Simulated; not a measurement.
## Molecular dynamics, with input and output: Pd16HS (part 1 of 3)

Pd16HS (slab, 18 atoms in the cell), computed with DFT LDA, scalar-relativistic, plane waves, PAW, no spin polarisation.

One setting was made poor on purpose. The input holds or restrains some coordinates. It belongs to a series of runs on one base structure; here: dynamics from the start.

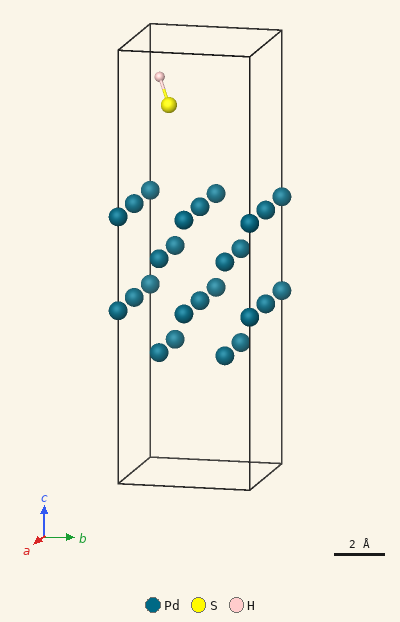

**Figure 1.** The input geometry (ball-and-stick view of the cell of the calculation, with the vacuum cut short, seen slightly off an axis). An atom can appear more than once, as a periodic image.

Summary:

| quantity | value |
| --- | --- |
| outcome | finished |
| mean temperature over the second half | 110 K |
| trajectory | 30 steps, 22.5 fs |
| ensemble | nve |
| time step | 0.75 fs |
| electrons treated | 295 |
| potential energy (free energy of the electrons) (last step) | −110388.0236 eV |
| Fermi energy (last step) | 4.333 eV |
| largest force (length of the vector) (last step), held atoms and coordinates included | 0.689 eV/Å |
| hardware | 4 threads of Arm Neoverse V2, 24 GiB of memory available, shared host |
| wall time | 17 min (CPU time 64 min) |
| peak memory | 2.6 GiB |

Notes:

The electronic state found may not be the lowest one. A deliberately poor setting: tiny smearing. The cell holds an odd number of electrons but the run has no spin polarisation. So short a trajectory is not equilibrated.

Input:
```yaml
crystal:
  lattice:
    - [5.501291, 0.0, 0.0]
    - [0.0, 5.501291, 0.0]
    - [0.0, 0.0, 19.835]
  atoms:
    - { symbol: Pd, position: [0.25, 0.25, 0.0504159] }
    - { symbol: Pd, position: [0.75, 0.25, 0.0504159] }
    - { symbol: Pd, position: [0.25, 0.75, 0.0504159] }
    - { symbol: Pd, position: [0.75, 0.75, 0.0504159] }
    - { symbol: Pd, position: [0.0, 0.0, 0.1484749] }
    - { symbol: Pd, position: [0.5, 0.0, 0.1484749] }
    - { symbol: Pd, position: [0.0, 0.5, 0.1484749] }
    - { symbol: Pd, position: [0.5, 0.5, 0.1484749] }
    - { symbol: Pd, position: [0.25, 0.25, 0.2465339] }
    - { symbol: Pd, position: [0.75, 0.25, 0.2465339] }
    - { symbol: Pd, position: [0.25, 0.75, 0.2465339] }
    - { symbol: Pd, position: [0.75, 0.75, 0.2465339] }
    - { symbol: Pd, position: [0.0, 0.0, 0.3445929] }
    - { symbol: Pd, position: [0.5, 0.0, 0.3445929] }
    - { symbol: Pd, position: [0.0, 0.5, 0.3445929] }
    - { symbol: Pd, position: [0.5, 0.5, 0.3445929] }
    - { symbol: S, position: [0.4824115, 0.2596726, 0.5530499] }
    - { symbol: H, position: [0.3543269, 0.1578953, 0.6034659] }
basis:
  ecutwfc: 420.0
kpoints:
  mp_grid: { grid: [3, 3, 1] }
hamiltonian:
  xc: lda
scf:
  occupations: { method: fermi_dirac, width: 0.002 }
  lower_state_search: "off"
  max_iter: 82
md:
  timestep: 0.75
  n_steps: 30
  ensemble: nve
  initial_velocities: zero
  seed: 653241
  initial_site_velocities:
    - { site: 16, velocity: [0.0, 0.0, -0.007639] }
    - { site: 17, velocity: [0.0, 0.0, -0.007639] }
  constraints: [{ sites: [0, 1, 2, 3] }]
```

Launched with:
```bash
dft run input.yaml --threads 4 --pin off --max-ram 10240MiB --backend cpu --events-out ev --progress --plain --runs-dir out
```

Output:
```
Warning: md: disabling space-group detection — thermal motion breaks the input geometry's symmetry, so no spatial operation reduces the k-mesh or symmetrises the density; time reversal is kept, so that k and −k are solved as one point where they differ and the mesh holds both, and exact exchange and, on two spinor components, a DFT+U term hold to it where the run has them: on two components no moment then forms, and a state that bears one, which a typed moment (crystal.atoms[].spin; refused beside efield: under a hybrid functional) reaches, can lie lower, under hf by electronvolts; crystal.symmetry.detect: false (a key that needs symmetry detection or time reversal refuses this as the deck is read) with time_reversal: false beside it drops time reversal too
Engine: dft, aarch64-unknown-linux-gnu
Pseudopotentials: kind: paw
Pseudopotential: Pd, paw, valence charge 18, recommended cutoff 420 eV (normal), Pd.paw
Pseudopotential: S, paw, valence charge 6, recommended cutoff 420 eV (normal), S.paw
Pseudopotential: H, paw, valence charge 1, recommended cutoff 420 eV (normal), H.paw
Functional definition: SPW92
  exchange = slater_x
  correlation = pw_c
Crystal: 18 atoms, lattice volume = 600.290 Å³
Basis set: ecut = 420 eV, 11655 PW (Γ)
Bands: 177, of which v1, the nominal top of the filled ones, is band 148 counted from 1 (147 counted from 0)
Symmetry: 1 space group operations
k-points: 5 of 9 (time reversal used)
Non-local potential: Pd, projectors of the file, l = 0: 2, l = 1: 2, l = 2: 2, l = 3: 1
Non-local potential: S, projectors of the file, l = 0: 2, l = 1: 2, l = 2: 2
Non-local potential: H, projectors of the file, l = 0: 2, l = 1: 1
PAW form: soft (Blöchl's): semilocal exchange-correlation on the pseudo side does not see the compensation charge
PAW frozen core: Pd, regenerated for the run's functional, and the local potential with it (the file was generated under x = pbe(κ = 0.804, μ = 0.2195149727645171), c = pbe(β = 0.06672455060314922))
PAW frozen core: S, regenerated for the run's functional, and the local potential with it (the file was generated under x = pbe(κ = 0.804, μ = 0.2195149727645171), c = pbe(β = 0.06672455060314922))
PAW one-centre angular grid: Pd, 590 points (default); XC on 64 Gauss nodes
PAW one-centre angular grid: S, 110 points (default); XC on 64 Gauss nodes
PAW one-centre angular grid: H, 110 points (default); XC on 64 Gauss nodes
Initial density: superposition of atomic densities (neutral atoms: chi_scale 0, normalization atom), corrected by the library's trained network
Initial wavefunctions: pseudopotential atomic-orbital guess
Functional: x = slater, c = lda
SCF iter   1: F=—  HF=-110389.002422 eV  |F-HF|=—  |Δ(HF+E_count)|=         —  Δρ=2.42e-2  dr2=2.54e1  ethr=1.77e-3  ⟨swp⟩=6.8  Hψ=3497  notcnv=0  defer=37
preconditioner: auto → LDOS  [insulator: Δε(μ)=0.028 eV  Ē_g=6.502 eV  σ=0.002 eV  W_gap=0.64  n_scr=130 (ndim 8)  ℏωp=19.6 eV  f_vac=0.502  D(μ)=271.13/eV (n_scr^D=7472)  ε∞_Penn≈10.1  β→1.0]
SCF iter   2: F=—  HF=-110448.262121 eV  |F-HF|=—  |Δ(HF+E_count)|=    5.93e1  Δρ=1.05e-1  dr2=6.89e2  ethr=1.77e-3  ⟨swp⟩=3.6  Hψ=1465  notcnv=0  defer=104  recentre
SCF iter   3: F=—  HF=-110388.327216 eV  |F-HF|=—  |Δ(HF+E_count)|=    5.99e1  Δρ=1.47e-2  dr2=9.03e0  ethr=1.77e-3  ⟨swp⟩=3.0  Hψ=1562  notcnv=0  defer=107
SCF iter   4: F=—  HF=-110389.631883 eV  |F-HF|=—  |Δ(HF+E_count)|=    1.30e0  Δρ=4.19e-2  dr2=1.05e2  ethr=1.77e-3  ⟨swp⟩=1.6  Hψ=1028  notcnv=0  defer=111  recentre
SCF iter   5: F=—  HF=-110388.955777 eV  |F-HF|=—  |Δ(HF+E_count)|=   6.76e-1  Δρ=1.50e-2  dr2=1.08e1  ethr=1.77e-3  ⟨swp⟩=2.0  Hψ=1312  notcnv=0  defer=111
SCF iter   6: F=—  HF=-110389.858604 eV  |F-HF|=—  |Δ(HF+E_count)|=   9.03e-1  Δρ=1.59e-2  dr2=1.28e1  ethr=1.77e-3  ⟨swp⟩=1.0  Hψ=968  notcnv=0  defer=112
SCF iter   7: F=—  HF=-110391.448878 eV  |F-HF|=—  |Δ(HF+E_count)|=    1.59e0  Δρ=1.76e-2  dr2=1.60e1  ethr=1.77e-3  ⟨swp⟩=1.4  Hψ=1049  notcnv=0  defer=112
SCF iter   8: F=—  HF=-110391.991088 eV  |F-HF|=—  |Δ(HF+E_count)|=   5.42e-1  Δρ=1.77e-2  dr2=1.72e1  ethr=1.77e-3  ⟨swp⟩=1.0  Hψ=1020  notcnv=0  defer=115
SCF iter   9: F=—  HF=-110391.258249 eV  |F-HF|=—  |Δ(HF+E_count)|=   7.33e-1  Δρ=1.56e-2  dr2=1.58e1  ethr=1.77e-3  ⟨swp⟩=2.0  Hψ=973  notcnv=0  defer=111
SCF iter  10: F=—  HF=-110392.310036 eV  |F-HF|=—  |Δ(HF+E_count)|=    1.05e0  Δρ=1.74e-2  dr2=1.81e1  ethr=1.77e-3  ⟨swp⟩=1.8  Hψ=830  notcnv=0  defer=111
SCF iter  11: F=—  HF=-110392.524465 eV  |F-HF|=—  |Δ(HF+E_count)|=   2.14e-1  Δρ=1.81e-2  dr2=1.89e1  ethr=1.77e-3  ⟨swp⟩=1.8  Hψ=1024  notcnv=0  defer=109
SCF iter  12: F=—  HF=-110392.319725 eV  |F-HF|=—  |Δ(HF+E_count)|=   2.05e-1  Δρ=1.99e-2  dr2=2.20e1  ethr=1.77e-3  ⟨swp⟩=1.6  Hψ=779  notcnv=0  defer=109
SCF iter  13: F=—  HF=-110391.664083 eV  |F-HF|=—  |Δ(HF+E_count)|=   6.56e-1  Δρ=1.88e-2  dr2=1.60e1  ethr=1.77e-3  ⟨swp⟩=1.0  Hψ=1020  notcnv=0  defer=111
SCF iter  14: F=—  HF=-110390.245141 eV  |F-HF|=—  |Δ(HF+E_count)|=    1.42e0  Δρ=1.42e-2  dr2=1.14e1  ethr=1.77e-3  ⟨swp⟩=2.4  Hψ=1222  notcnv=0  defer=111
SCF iter  15: F=—  HF=-110392.085296 eV  |F-HF|=—  |Δ(HF+E_count)|=    1.84e0  Δρ=4.37e-2  dr2=1.12e2  ethr=1.77e-3  ⟨swp⟩=2.0  Hψ=1424  notcnv=0  defer=116  recentre
SCF iter  16: F=—  HF=-110391.617033 eV  |F-HF|=—  |Δ(HF+E_count)|=   4.68e-1  Δρ=1.64e-2  dr2=1.62e1  ethr=1.77e-3  ⟨swp⟩=2.0  Hψ=1126  notcnv=0  defer=113
SCF iter  17: F=—  HF=-110393.080827 eV  |F-HF|=—  |Δ(HF+E_count)|=    1.46e0  Δρ=1.99e-2  dr2=2.32e1  ethr=1.77e-3  ⟨swp⟩=1.4  Hψ=1024  notcnv=0  defer=109
SCF iter  18: F=—  HF=-110391.177818 eV  |F-HF|=—  |Δ(HF+E_count)|=    1.90e0  Δρ=1.55e-2  dr2=1.47e1  ethr=1.77e-3  ⟨swp⟩=1.2  Hψ=1021  notcnv=0  defer=111
SCF iter  19: F=—  HF=-110392.294397 eV  |F-HF|=—  |Δ(HF+E_count)|=    1.12e0  Δρ=1.72e-2  dr2=1.74e1  ethr=1.77e-3  ⟨swp⟩=1.0  Hψ=1020  notcnv=0  defer=109
SCF iter  20: F=—  HF=-110391.089086 eV  |F-HF|=—  |Δ(HF+E_count)|=    1.21e0  Δρ=1.54e-2  dr2=1.51e1  ethr=1.77e-3  ⟨swp⟩=1.0  Hψ=1020  notcnv=0  defer=111
SCF iter  21: F=—  HF=-110392.450611 eV  |F-HF|=—  |Δ(HF+E_count)|=    1.36e0  Δρ=1.80e-2  dr2=1.89e1  ethr=1.77e-3  ⟨swp⟩=1.2  Hψ=1036  notcnv=0  defer=109
SCF iter  22: F=—  HF=-110391.290255 eV  |F-HF|=—  |Δ(HF+E_count)|=    1.16e0  Δρ=1.69e-2  dr2=1.56e1  ethr=1.77e-3  ⟨swp⟩=1.0  Hψ=1020  notcnv=0  defer=111
SCF iter  23: F=—  HF=-110390.002484 eV  |F-HF|=—  |Δ(HF+E_count)|=    1.29e0  Δρ=1.48e-2  dr2=1.24e1  ethr=1.77e-3  ⟨swp⟩=1.0  Hψ=1020  notcnv=0  defer=111
SCF iter  24: F=—  HF=-110388.749914 eV  |F-HF|=—  |Δ(HF+E_count)|=    1.25e0  Δρ=4.17e-2  dr2=1.03e2  ethr=1.77e-3  ⟨swp⟩=2.0  Hψ=1320  notcnv=0  defer=112  recentre
SCF iter  25: F=—  HF=-110392.496837 eV  |F-HF|=—  |Δ(HF+E_count)|=    3.75e0  Δρ=1.73e-2  dr2=1.83e1  ethr=1.77e-3  ⟨swp⟩=2.8  Hψ=1293  notcnv=0  defer=111
SCF iter  26: F=—  HF=-110398.019334 eV  |F-HF|=—  |Δ(HF+E_count)|=    5.52e0  Δρ=3.88e-2  dr2=1.28e2  ethr=1.77e-3  ⟨swp⟩=2.2  Hψ=1430  notcnv=0  defer=110  recentre
SCF iter  27: F=—  HF=-110397.299418 eV  |F-HF|=—  |Δ(HF+E_count)|=   7.20e-1  Δρ=3.55e-2  dr2=1.07e2  ethr=1.77e-3  ⟨swp⟩=1.6  Hψ=1029  notcnv=0  defer=108
SCF iter  28: F=—  HF=-110393.582393 eV  |F-HF|=—  |Δ(HF+E_count)|=    3.72e0  Δρ=2.04e-2  dr2=2.48e1  ethr=1.77e-3  ⟨swp⟩=2.0  Hψ=1369  notcnv=0  defer=107
SCF iter  29: F=—  HF=-110392.991831 eV  |F-HF|=—  |Δ(HF+E_count)|=   5.91e-1  Δρ=1.91e-2  dr2=2.31e1  ethr=1.77e-3  ⟨swp⟩=1.0  Hψ=1020  notcnv=0  defer=107
SCF iter  30: F=—  HF=-110392.318679 eV  |F-HF|=—  |Δ(HF+E_count)|=   6.73e-1  Δρ=1.72e-2  dr2=1.81e1  ethr=1.77e-3  ⟨swp⟩=1.0  Hψ=1020  notcnv=0  defer=109
SCF iter  31: F=—  HF=-110392.311185 eV  |F-HF|=—  |Δ(HF+E_count)|=   7.49e-3  Δρ=1.70e-2  dr2=1.80e1  ethr=1.77e-3  ⟨swp⟩=1.0  Hψ=920  notcnv=0  defer=109
SCF iter  32: F=—  HF=-110391.566613 eV  |F-HF|=—  |Δ(HF+E_count)|=   7.45e-1  Δρ=1.59e-2  dr2=1.62e1  ethr=3.39e-7  ⟨swp⟩=1.0  Hψ=3317  notcnv=0
[...]
Mixer restart at iter 32: flushing history
  greatest PAW one-centre occupation: 0.998 electrons in one spin orbital (limit 2), on the Pd atom at site 0 (counted from 0), in its partial waves of l = 0
NSCF: frozen V_eff on 5 k-points
md step     0: t =     0.00 fs  T =    55.3 K  F+E_penalty+E_count = -110387.86536919 eV  E_kin = 0.099998 eV  conserved = -110387.76537157 eV  (43 SCF iters)
Initial density: handed on by an earlier stage of this run
Initial wavefunctions: those handed on with the density
preconditioner: auto → LDOS  [metal: Δε(μ)=0.000 eV  Ē_g=6.749 eV  σ=0.002 eV  W_gap=0.03  n_scr=130 (ndim 8)  ℏωp=19.6 eV  f_vac=0.500  D(μ)=313.59/eV (n_scr^D=9268)  β→1.0]
  greatest PAW one-centre occupation: 0.998 electrons in one spin orbital (limit 2), on the Pd atom at site 1 (counted from 0), in its partial waves of l = 0
md step     1: t =     0.75 fs  T =    56.5 K  F+E_penalty+E_count = -110387.86763520 eV  E_kin = 0.102254 eV  conserved = -110387.76538102 eV  (23 SCF iters)
[... from here on the SCF iterations and repeated set-up lines of each step are left out, up to the last step ...]
md step     2: t =     1.50 fs  T =    58.1 K  F+E_penalty+E_count = -110387.87047074 eV  E_kin = 0.105066 eV  conserved = -110387.76540433 eV  (25 SCF iters)
md step     3: t =     2.25 fs  T =    59.7 K  F+E_penalty+E_count = -110387.87351617 eV  E_kin = 0.108088 eV  conserved = -110387.76542798 eV  (23 SCF iters)
md step     4: t =     3.00 fs  T =    61.3 K  F+E_penalty+E_count = -110387.87640366 eV  E_kin = 0.110965 eV  conserved = -110387.76543909 eV  (26 SCF iters)
md step     5: t =     3.75 fs  T =    62.7 K  F+E_penalty+E_count = -110387.87895607 eV  E_kin = 0.113524 eV  conserved = -110387.76543251 eV  (14 SCF iters)
md step     6: t =     4.50 fs  T =    64.0 K  F+E_penalty+E_count = -110387.88127056 eV  E_kin = 0.115858 eV  conserved = -110387.76541233 eV  (16 SCF iters)
md step     7: t =     5.25 fs  T =    65.4 K  F+E_penalty+E_count = -110387.88365680 eV  E_kin = 0.118268 eV  conserved = -110387.76538886 eV  (11 SCF iters)
md step     8: t =     6.00 fs  T =    66.9 K  F+E_penalty+E_count = -110387.88647768 eV  E_kin = 0.121104 eV  conserved = -110387.76537323 eV  (13 SCF iters)
md step     9: t =     6.75 fs  T =    68.9 K  F+E_penalty+E_count = -110387.88997677 eV  E_kin = 0.124604 eV  conserved = -110387.76537232 eV  (11 SCF iters)
md step    10: t =     7.50 fs  T =    71.2 K  F+E_penalty+E_count = -110387.89416899 eV  E_kin = 0.128783 eV  conserved = -110387.76538613 eV  (27 SCF iters)
md step    11: t =     8.25 fs  T =    73.7 K  F+E_penalty+E_count = -110387.89883904 eV  E_kin = 0.133431 eV  conserved = -110387.76540795 eV  (11 SCF iters)
md step    12: t =     9.00 fs  T =    76.4 K  F+E_penalty+E_count = -110387.90364679 eV  E_kin = 0.138220 eV  conserved = -110387.76542693 eV  (11 SCF iters)
md step    13: t =     9.75 fs  T =    78.9 K  F+E_penalty+E_count = -110387.90829733 eV  E_kin = 0.142864 eV  conserved = -110387.76543288 eV  (13 SCF iters)
md step    14: t =    10.50 fs  T =    81.4 K  F+E_penalty+E_count = -110387.91269912 eV  E_kin = 0.147278 eV  conserved = -110387.76542144 eV  (12 SCF iters)
md step    15: t =    11.25 fs  T =    83.8 K  F+E_penalty+E_count = -110387.91702719 eV  E_kin = 0.151629 eV  conserved = -110387.76539773 eV  (10 SCF iters)
md step    16: t =    12.00 fs  T =    86.4 K  F+E_penalty+E_count = -110387.92164324 eV  E_kin = 0.156269 eV  conserved = -110387.76537455 eV  (13 SCF iters)
```
